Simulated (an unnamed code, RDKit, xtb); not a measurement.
**C4H8Cl: from the formula to a structure**

Task: start from the formula C4H8Cl (odd number of electrons), draw up candidate structures, narrow them down in stages, and characterise the one that lies lowest at 298.15 K.

The funnel: GFN2-xTB relaxations, single points with a density functional, relaxations at r2SCAN-D4/def2-SVP, harmonic vibrations, and a last energy at a higher level. All values are calculated.

2 further runs of the same task are left out: 2 set aside as unsound or not needed.

### 1 Candidates

A program enumerates the bonding patterns with one Lewis structure each (two rings at most, one unusual centre or charged pair), with their diastereomers. O–O, O–halogen and N–halogen bonds and N–N–N chains are not drawn. That gives 12 candidates.

| label | SMILES | spin |
| --- | --- | --- |
| c137 | [CH2][C@H](Cl)CC | doublet |
| c145 | [CH2]C[C@H](C)Cl | doublet |
| c174 | C[CH][C@H](C)Cl | doublet |
| c229 | C[C](C)CCl | doublet |
| c243 | CC(C)[CH]Cl | doublet |
| c252 | [CH2]C(C)CCl | doublet |
| c256 | CC[CH]CCl | doublet |
| c302 | CC[C](C)Cl | doublet |
| c400 | [CH2]C(C)(C)Cl | doublet |
| c580 | [CH2]CCCCl | doublet |
| c779 | C[CH]CCCl | doublet |
| c967 | CCC[CH]Cl | doublet |

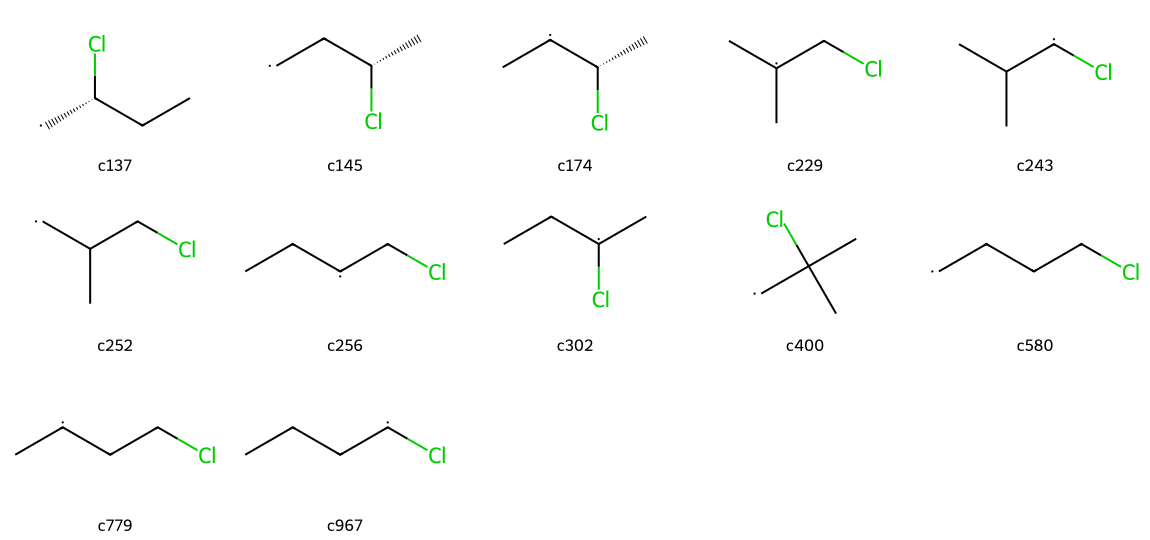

Structural formulas of the candidates.

Candidates are built by distance geometry, with a force field where one applies, in up to four conformers (letters a to d).

### 2 Search with GFN2-xTB

All 29 starts are relaxed the same way. One of them, c252b (enumerated, embedded by distance geometry and MMFF94), in full:

start.xyz reads:

```xyz
13
c252b
C      0.460744     1.905775     2.431719
C      0.735234     1.312055     1.073406
C     -0.273934     1.838361    -0.022774
C      0.748456    -0.200239     1.124043
Cl     1.410494    -0.973700    -0.324076
H     -0.585453     2.056518     2.705258
H      1.198096     2.083836     3.103576
H      1.758740     1.670524     0.764021
H     -1.268214     1.465672     0.183356
H     -0.265561     2.882277     0.022727
H      0.030542     1.494658    -1.021731
H     -0.260701    -0.622224     1.314401
H      1.420332    -0.525785     1.916842
```

Command:

```console
$ xtb start.xyz --gfn 2 --opt --uhf 1
```

The log of the run, shortened:

```text
* xtb version 6.7.1
[...]
          :  # basis functions                  34          :
[...]
          :  # electrons                        31          :
[...]
          :  Hamiltonian                  GFN2-xTB          :
[...]
          :  net charge                          0          :
          :  unpaired electrons                  1          :
[...]
   *** convergence criteria satisfied after 12 iterations ***
[...]
   *** GEOMETRY OPTIMIZATION CONVERGED AFTER 9 ITERATIONS ***
[...]
   *** convergence criteria satisfied after 3 iterations ***
[...]
         ::                     SUMMARY                     ::
         :::::::::::::::::::::::::::::::::::::::::::::::::::::
         :: total energy             -17.108092446000 Eh    ::
         :: gradient norm              0.000777430360 Eh/a0 ::
         :: HOMO-LUMO gap              4.697709796300 eV    ::
         ::.................................................::
         :: SCC energy               -17.296774445283 Eh    ::
         :: -> isotropic ES            0.007170978601 Eh    ::
         :: -> anisotropic ES          0.002465267724 Eh    ::
         :: -> anisotropic XC          0.010252518435 Eh    ::
         :: -> dispersion             -0.007581844299 Eh    ::
         :: repulsion energy           0.188681999283 Eh    ::
         :: add. restraining           0.000000000000 Eh    ::
         :: total charge               0.000000000000 e     ::
         :::::::::::::::::::::::::::::::::::::::::::::::::::::
[...]
        16        1.0000           -0.3272284              -8.9043 (HOMO)
        17                         -0.1545907              -4.2066 (LUMO)
[...]
          | TOTAL ENERGY              -17.108092446000 Eh   |
          | GRADIENT NORM               0.000777430360 Eh/α |
          | HOMO-LUMO GAP               4.697709796300 eV   |
           -------------------------------------------------
[...]
```

### 3 The minima found

29 of the 29 relaxations converged. 29 distinct structures remain, the lowest 22 here:

| label | start | SMILES after | spin | energy (kcal/mol) |
| --- | --- | --- | --- | --- |
| c302a | drawn | CC[C](C)Cl | doublet | 0.0 |
| c229a | drawn | C[C](C)CCl | doublet | 0.8 |
| c229b | drawn | C[C](C)CCl | doublet | 1.2 |
| c174a | drawn | C[CH][C@H](C)Cl | doublet | 3.9 |
| c174b | drawn | C[CH][C@H](C)Cl | doublet | 4.7 |
| c243a | drawn | CC(C)[CH]Cl | doublet | 4.9 |
| c243b | drawn | CC(C)[CH]Cl | doublet | 5.0 |
| c967a | drawn | CCC[CH]Cl | doublet | 5.7 |
| c967c | drawn | CCC[CH]Cl | doublet | 5.9 |
| c967b | drawn | CCC[CH]Cl | doublet | 5.9 |
| c400a | drawn | [CH2]C(C)(C)Cl | doublet | 6.6 |
| c256b | drawn | CC[CH]CCl | doublet | 7.1 |
| c256a | drawn | CC[CH]CCl | doublet | 7.1 |
| c256c | drawn | CC[CH]CCl | doublet | 7.2 |
| c137b | drawn | [CH2][C@H](Cl)CC | doublet | 10.2 |
| c137a | drawn | [CH2][C@H](Cl)CC | doublet | 10.5 |
| c779a | drawn | C[CH]CCCl | doublet | 11.0 |
| c779c | drawn | C[CH]CCCl | doublet | 11.0 |
| c137c | drawn | [CH2][C@H](Cl)CC | doublet | 11.3 |
| c779d | drawn | C[CH]CCCl | doublet | 11.6 |
| c779b | drawn | C[CH]CCCl | doublet | 12.0 |
| c145a | drawn | [CH2]C[C@H](C)Cl | doublet | 13.6 |

GFN2-xTB has no spin polarisation, so it can't rank spin states and is rough for open shells.

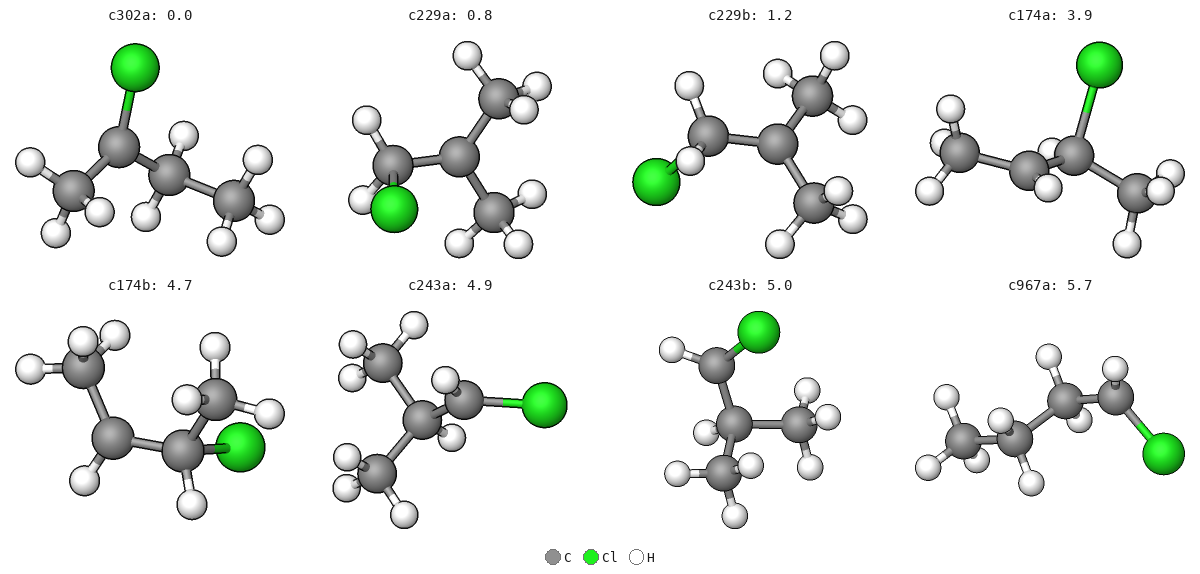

The 8 lowest minima that did not fall apart, with their GFN2-xTB energies in kcal/mol.

### 4 Second filter: single points

A choice of the minima (the low ones first, few conformers of a pattern, up to a cap) and the lowest that fell apart get a single point at r2SCAN-D4/def2-SVP on the tight-binding geometry, and one at HF/STO-3G for comparison. Within 25 kcal/mol but not screened, among others: c967b, c256c, c137c, c779d, c779b, c145a, c145b, c252b, c252c, c252a and 3 more. The first, c302a:

input.yaml reads:

```yaml
crystal:
  periodic: [false, false, false]
  atoms:
    - {symbol: C, position_ang: [-1.263572, -1.621340, 0.467022]}
    - {symbol: C, position_ang: [-0.082267, -1.180831, 1.351807]}
    - {symbol: C, position_ang: [0.123357, 0.288994, 1.337523]}
    - {symbol: C, position_ang: [0.815245, 0.986528, 0.227197]}
    - {symbol: Cl, position_ang: [-0.963475, 1.227232, 2.274999]}
    - {symbol: H, position_ang: [-1.391872, -2.699498, 0.524560]}
    - {symbol: H, position_ang: [-1.083770, -1.345067, -0.568752]}
    - {symbol: H, position_ang: [-2.179729, -1.141742, 0.802036]}
    - {symbol: H, position_ang: [-0.273467, -1.516932, 2.373598]}
    - {symbol: H, position_ang: [0.828299, -1.665752, 0.993005]}
    - {symbol: H, position_ang: [0.154870, 1.141013, -0.635786]}
    - {symbol: H, position_ang: [1.665185, 0.394442, -0.106723]}
    - {symbol: H, position_ang: [1.166026, 1.967396, 0.544862]}
basis:
  gaussian:
    orbitals: def2-SVP
scf:
  lower_state_search: off
magnetization:
  spin_polarized: true
  initial_magnetization: 1
hamiltonian:
  xc: {name: r2SCAN}
  dispersion: d4
```

Command:

```console
$ dft run input.yaml --threads 2 --pin off --max-ram 4350MiB --events-out events.jsonl --progress --plain --runs-dir runs
```

The log of the run, shortened:

```text
Warning: RAYON_NUM_THREADS=2 ignored (pool sized by the plan → 2); use --threads N
Functional definition: r2SCAN
  name "r2SCAN"
[...]
1291 factors; their error is unknown
[...]
mean field -16789.63241338 eV, -617.0076107701 hartree, gradient 7.0e-6 eV, S^2 0.756284; 0 other end points of the search recorded, 0 dependent functions left out
reference -16789.63242402 eV, -617.0076111610 hartree; 25, 24 occupied and 89, 90 virtual orbitals, 1291 factors
Total energy: -16789.70179161 eV, -617.0101603731 hartree
Checks for a lower state left out: stability, starts, cluster_reference, orbital_swaps, neighbouring_geometries, increment
```

It took 5.1 s on 2 threads of Intel Xeon at 2.50GHz (Skylake/Cascade Lake), shared host.

Relative energies in kcal/mol, each column from its lowest structure that stays in one piece:

| label | SMILES | spin | GFN2-xTB | HF/STO-3G | r2SCAN-D4/def2-SVP |
| --- | --- | --- | --- | --- | --- |
| c302a | CC[C](C)Cl | doublet | 0.0 | 0.0 | 0.0 |
| c229a | C[C](C)CCl | doublet | 0.8 | 4.9 | 0.3 |
| c229b | C[C](C)CCl | doublet | 1.2 | 5.9 | 1.8 |
| c174a | C[CH][C@H](C)Cl | doublet | 3.9 | 6.6 | 2.1 |
| c174b | C[CH][C@H](C)Cl | doublet | 4.7 | 7.1 | 2.7 |
| c400a | [CH2]C(C)(C)Cl | doublet | 6.6 | 9.1 | 4.0 |
| c243b | CC(C)[CH]Cl | doublet | 5.0 | 5.8 | 4.8 |
| c967c | CCC[CH]Cl | doublet | 5.9 | 5.9 | 5.7 |
| c967a | CCC[CH]Cl | doublet | 5.7 | 5.2 | 5.8 |
| c256b | CC[CH]CCl | doublet | 7.1 | 7.8 | 6.1 |
| c256a | CC[CH]CCl | doublet | 7.1 | 7.7 | 6.3 |
| c243a | CC(C)[CH]Cl | doublet | 4.9 | 6.7 | 6.4 |
| c137a | [CH2][C@H](Cl)CC | doublet | 10.5 | 9.3 | 7.0 |
| c779c | C[CH]CCCl | doublet | 11.0 | 5.0 | 7.2 |
| c779a | C[CH]CCCl | doublet | 11.0 | 5.2 | 7.3 |
| c137b | [CH2][C@H](Cl)CC | doublet | 10.2 | 9.3 | 7.6 |

### 5 Third filter: density-functional geometries

6 candidates are relaxed at r2SCAN-D4/def2-SVP (chosen among the lowest in one piece). The first, c302a:

input.yaml, as its differences from that of step 4:

```diff
@@ -17,11 +17,5 @@
 basis:
-  gaussian:
-    orbitals: def2-SVP
-scf:
-  lower_state_search: off
-magnetization:
-  spin_polarized: true
-  initial_magnetization: 1
-hamiltonian:
-  xc: {name: r2SCAN}
-  dispersion: d4
+  gaussian: {orbitals: def2-SVP}
+magnetization: {spin_polarized: true, initial_magnetization: 1}
+hamiltonian: {xc: r2scan, dispersion: d4}
+relax: {f_tol: 0.003}
```

Command:

```console
$ dft run input.yaml --threads 2 --pin off --max-ram 4350MiB --events-out events.jsonl --progress --plain --runs-dir runs
```

The log of the run, shortened:

```text
Warning: RAYON_NUM_THREADS=2 ignored (pool sized by the plan → 2); use --threads N
[...]
[... 2 set-up lines as earlier in the session ...]
[...]
1291 factors; their error is unknown
[...]
mean field -16789.63241338 eV, -617.0076107701 hartree, gradient 5.0e-5 eV, S^2 0.756284; 0 other end points of the search recorded, 0 dependent functions left out
[...]
reference -16789.63242402 eV, -617.0076111610 hartree; 25, 24 occupied and 89, 90 virtual orbitals, 1291 factors
[...]
Atom 8 at    -0.237302    -1.521797     2.382598 Å, force    -0.000075     0.000079    -0.000080 eV/Å
Atom 9 at     0.838230    -1.671612     0.980930 Å, force    -0.000164    -0.000651    -0.000074 eV/Å
Atom 10 at     0.178981     1.215126    -0.628023 Å, force    -0.000256    -0.000157     0.000684 eV/Å
Atom 11 at     1.686757     0.401944    -0.132405 Å, force     0.000479    -0.000061    -0.000115 eV/Å
Atom 12 at     1.231575     1.978977     0.579851 Å, force     0.000171     0.000056    -0.000031 eV/Å
Dipole moment:     0.160512    -0.195172    -0.246083 e Å
```

It took 1.8 min on 2 threads of Intel Xeon at 2.50GHz (Skylake/Cascade Lake), shared host.

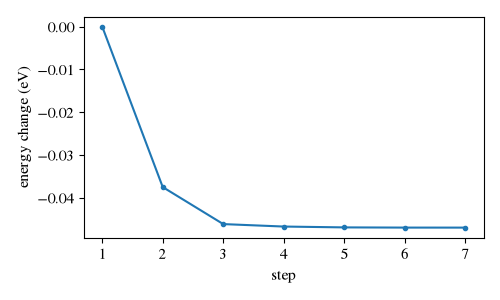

Energy along the run, all evaluated steps.

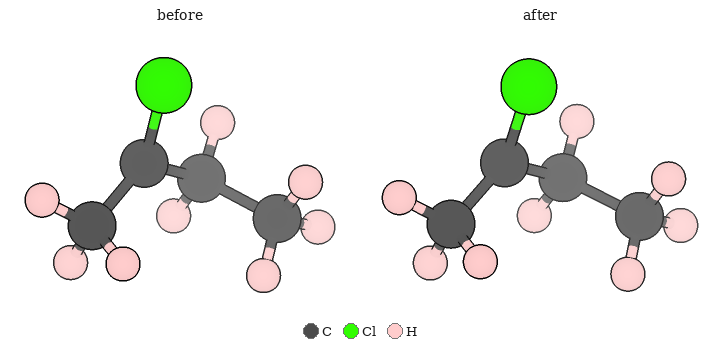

Before and after, at one scale.

After the run. Bond lengths: C1–C2 1.536 Å, C2–C3 1.492 Å, C3–C4 1.486 Å, C3–Cl5 1.751 Å, C1–H6 1.101 Å, C1–H7 1.102 Å, C1–H8 1.101 Å, C2–H9 1.104 Å, C2–H10 1.105 Å, C4–H11 1.110 Å, C4–H12 1.102 Å, C4–H13 1.101 Å. Some angles: C1–C2–C3 113.8°, C2–C3–C4 123.8°, C2–C3–Cl5 115.4°, C4–C3–Cl5 115.5°, C1–C2–H9 109.3°, C1–C2–H10 109.7°, C3–C2–H9 109.2°, C3–C2–H10 107.8°, C2–C1–H6 111.0°, C2–C1–H7 111.3°.

### 6 After refinement

| label | spin | r2SCAN-D4/def2-SVP (kcal/mol) | r2SCAN-D4/def2-SVP, relaxed (kcal/mol) | time | note |
| --- | --- | --- | --- | --- | --- |
| c229a | doublet | 0.3 | 0.0 | 2 min |  |
| c229b | doublet | 1.8 | 0.0 | 5.8 min | same minimum as c229a |
| c302a | doublet | 0.0 | 0.2 | 1.8 min |  |
| c174a | doublet | 2.1 | 1.9 | 2.2 min |  |
| c174b | doublet | 2.7 | 2.6 | 2.3 min |  |
| c400a | doublet | 4.0 | 3.9 | 93 s |  |

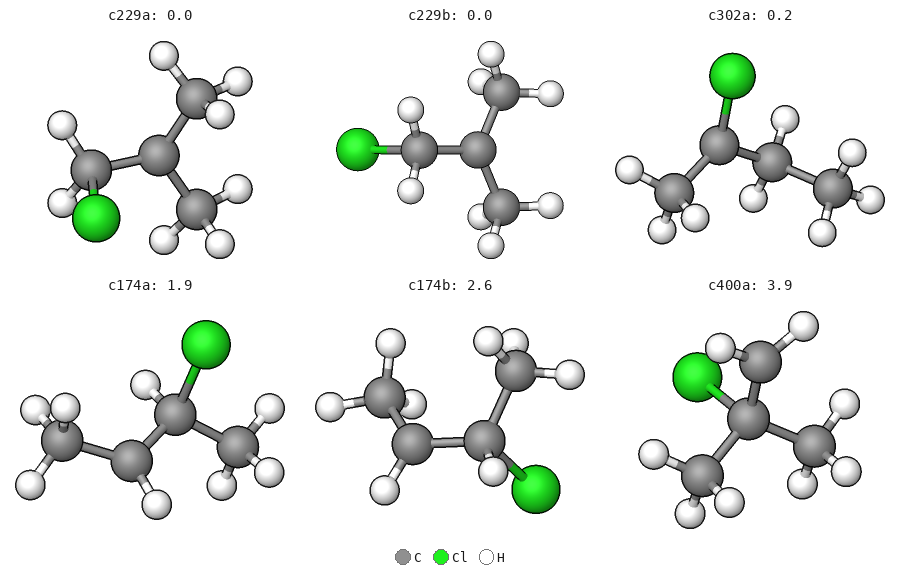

The relaxed structures, with energies at r2SCAN-D4/def2-SVP in kcal/mol.

### 7 Vibrations and thermal terms

The lowest few in one piece go on as finalists (c400a drops out). Harmonic vibrations at r2SCAN-D4/def2-SVP test each finalist and give the zero-point energy and the thermal terms. The first, c229a:

input.yaml reads:

```yaml
basis:
  gaussian: {orbitals: def2-SVP}
crystal:
  periodic: [false, false, false]
  atoms:
    - {symbol: C, position_ang: [-0.520524, -0.876744, -1.089600]}
    - {symbol: C, position_ang: [-0.663917, -0.638728, 0.375572]}
    - {symbol: C, position_ang: [-1.986259, -0.876085, 1.022895]}
    - {symbol: C, position_ang: [0.296142, 0.246778, 1.041486]}
    - {symbol: Cl, position_ang: [-0.160335, 2.046047, 0.723988]}
    - {symbol: H, position_ang: [-0.961317, -0.035318, -1.663143]}
    - {symbol: H, position_ang: [0.535522, -0.948382, -1.395480]}
    - {symbol: H, position_ang: [-1.044061, -1.791736, -1.409551]}
    - {symbol: H, position_ang: [-1.902898, -0.948610, 2.119133]}
    - {symbol: H, position_ang: [-2.677102, -0.033860, 0.811603]}
    - {symbol: H, position_ang: [-2.470137, -1.790369, 0.643948]}
    - {symbol: H, position_ang: [1.319751, 0.160847, 0.653043]}
    - {symbol: H, position_ang: [0.290345, 0.161439, 2.136353]}
magnetization: {spin_polarized: true, initial_magnetization: 1}
hamiltonian: {xc: {name: r2SCAN}, dispersion: d4}
scf: {lower_state_search: off}
phonons: {}
```

Command:

```console
$ dft run input.yaml --threads 2 --pin off --max-ram 4350MiB --events-out events.jsonl --progress --plain --runs-dir runs
```

The log of the run, shortened:

```text
Warning: RAYON_NUM_THREADS=2 ignored (pool sized by the plan → 2); use --threads N
[... 2 set-up lines as earlier in the session ...]
[...]
1291 factors; their error is unknown
[...]
mean field -16789.68912888 eV, -617.0096950262 hartree, gradient 4.8e-6 eV, S^2 0.757134; 0 other end points of the search recorded, 0 dependent functions left out
[...]
reference -16789.68913938 eV, -617.0096954122 hartree; 25, 24 occupied and 89, 90 virtual orbitals, 1291 factors
[...]
Atom 12 at     0.290345     0.161439     2.136353 Å, force     0.000009     0.000040     0.000014 eV/Å
Dipole moment:    -0.017495    -0.456670    -0.011940 e Å
Vibrations: 82.03 109.40 119.97 170.40 362.44 397.19 441.38 532.51 789.89 885.52 917.91 982.52 1015.68 1038.57 1105.04 1210.42 1311.71 1317.33 1375.24 1375.66 1437.34 1446.17 1446.39 1462.78 1474.06 2977.28 2981.91 3076.81 3077.36 3089.73 3129.73 3131.72 3173.77 cm⁻¹, zero-point energy 2.941270 eV
Checks for a lower state left out: stability, starts, cluster_reference, orbital_swaps, neighbouring_geometries, increment
```

Run time: 8.8 min. Hardware: 2 threads of Intel Xeon at 2.50GHz (Skylake/Cascade Lake), shared host.

### 8 Zero-point energy and free-energy terms

At 298.15 K and 1 atm, ideal gas, rigid rotor and harmonic oscillator:

| label | SMILES | spin | point group | lowest mode (cm⁻¹) | zero-point (kcal/mol) | G − E (kcal/mol) |
| --- | --- | --- | --- | --- | --- | --- |
| c229a | C[C](C)CCl | doublet | Cs | 82 | 67.8 | 47.6 |
| c302a | CC[C](C)Cl | doublet | C1 | 74 | 68.3 | 48.0 |
| c174a | C[CH][C@H](C)Cl | doublet | C1 | 85 | 67.7 | 47.5 |
| c174b | C[CH][C@H](C)Cl | doublet | C1 | 91 | 67.8 | 47.6 |

Chiral structures get −RT ln 2 for their mirror image.

### 9 The final energy

Single points at CCSD(T)/def2-SVP + MP2/def2-TZVPP - MP2/def2-SVP on the refined geometries decide the order.

c229a, CCSD(T)/def2-SVP:

input.yaml, as its differences from that of step 7:

```diff
@@ -1,3 +1 @@
-basis:
-  gaussian: {orbitals: def2-SVP}
 crystal:
@@ -18,5 +16,12 @@
     - {symbol: H, position_ang: [0.290345, 0.161439, 2.136353]}
-magnetization: {spin_polarized: true, initial_magnetization: 1}
-hamiltonian: {xc: {name: r2SCAN}, dispersion: d4}
-scf: {lower_state_search: off}
-phonons: {}
+basis:
+  gaussian:
+    orbitals: def2-SVP
+magnetization:
+  spin_polarized: true
+  initial_magnetization: 1
+correlation:
+  method: ccsd_t
+  frozen_orbitals: {C: 1, H: 0, Cl: 5}
+scf:
+  omitted_lower_state_checks: [cluster_reference]
```

Command:

```console
$ dft run input.yaml --threads 2 --pin off --max-ram 4350MiB --events-out events.jsonl --progress --plain --runs-dir runs
```

The log of the run, shortened:

```text
Warning: RAYON_NUM_THREADS=2 ignored (pool sized by the plan → 2); use --threads N
Functional definition: HF
  name "HF"
[...]
1163 factors; integrals over basis functions are off by at most 1.6e-3 eV
[...]
mean field -16744.18818483 eV, -615.3375661742 hartree, gradient 1.6e-6 eV, S^2 0.770380; 0 other end points of the search recorded, 0 dependent functions left out
9 core orbitals not correlated: weight in the atoms' cores, before any rotation towards them, 1.000 or more for the frozen orbitals, at most 0.000 for the correlated occupied ones
reference -16744.18818483 eV, -615.3375661742 hartree; 16, 15 occupied and 89, 90 virtual orbitals, 1163 factors
second order -18.52074992 eV of doubles, -0.00000000 eV of singles
cycle   1  -19.76078431 eV  change    -1.2e0 eV  update   9.0e-2
[...]
cycle  10  -20.36762744 eV  change    8.4e-6 eV  update   2.4e-5
perturbative correction -0.58871767 eV, -0.0216349752 hartree
Total energy: -16765.14452994 eV, -616.1076976522 hartree
Checks for a lower state left out: cluster_reference
```

Run time: 88 s. Hardware: 2 threads of Intel Xeon at 2.50GHz (Skylake/Cascade Lake), shared host; peak memory 1.4 GiB.

### 10 c229a at MP2/def2-TZVPP

input.yaml, as its differences from that of step 9:

```diff
@@ -17,11 +17,4 @@
 basis:
-  gaussian:
-    orbitals: def2-SVP
-magnetization:
-  spin_polarized: true
-  initial_magnetization: 1
-correlation:
-  method: ccsd_t
-  frozen_orbitals: {C: 1, H: 0, Cl: 5}
-scf:
-  omitted_lower_state_checks: [cluster_reference]
+  gaussian: {orbitals: def2-TZVPP}
+magnetization: {spin_polarized: true, initial_magnetization: 1}
+correlation: {method: mp2, frozen_orbitals: {C: 1, H: 0, Cl: 5}}
```

Command:

```console
$ dft run input.yaml --threads 2 --pin off --max-ram 4350MiB --events-out events.jsonl --progress --plain --runs-dir runs
```

The log of the run, shortened:

```text
Warning: RAYON_NUM_THREADS=2 ignored (pool sized by the plan → 2); use --threads N
[... 2 set-up lines as earlier in the session ...]
[...]
1620 factors; integrals over basis functions are off by at most 1.1e-3 eV
[...]
mean field -16753.11770566 eV, -615.6657200121 hartree, gradient 4.7e-6 eV, S^2 0.771451; 0 other end points of the search recorded, 0 dependent functions left out
9 core orbitals not correlated: weight in the atoms' cores, before any rotation towards them, 1.000 or more for the frozen orbitals, at most 0.000 for the correlated occupied ones
reference -16753.11770566 eV, -615.6657200121 hartree; 16, 15 occupied and 253, 254 virtual orbitals, 1620 factors
second order -23.37359524 eV of doubles, -0.00000000 eV of singles
Total energy: -16776.49130090 eV, -616.5246837939 hartree
```

It took 31 s on 2 threads of Intel Xeon at 2.50GHz (Skylake/Cascade Lake), shared host; peak memory 0.84 GiB.

(Continued in part 2 of 2.)
